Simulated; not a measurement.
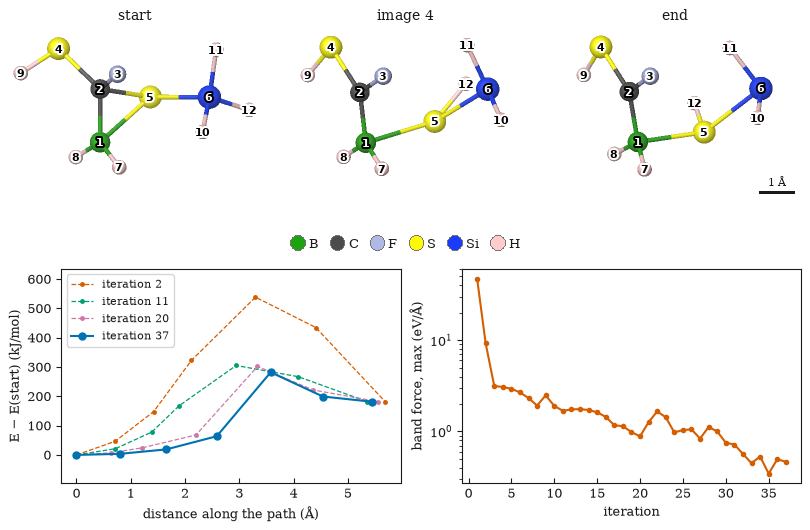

A search for the minimum-energy path of CH6BFS2Si by the nudged elastic band. Images are numbered from 0 (start) to 6 (end). The plot follows the band through its iterations. The picture is a ball-and-stick view, seen face on.

All numbers below come from RKS B3LYP-D4/def2-SVP. Run with 5 movable images; climbing image from the first iteration; force threshold 0.03 eV/Å; iteration limit 37; optimiser FIRE; starting path through a guess of the saddle point.

> Did the band converge, and can the barrier be trusted?

The result isn't final. The band hadn't converged when the run stopped after 37 iterations. The largest component of the band force went from 48 to 0.47 eV/Å. The barrier read from it is provisional, though the highest image hardly moved in the last two iterations. The first iteration put the highest image at 1489.4 kJ/mol. The energy climbs by 282.0 kJ/mol to image 4 and then falls by 100.4 kJ/mol, so the end point sits at +181.6 kJ/mol.

Cost: 16 min on 2 threads of Intel(R) Xeon(R) Platinum 8259CL CPU @ 2.50GHz (Skylake/Cascade Lake), on a shared host, peak memory 0.37 GiB.
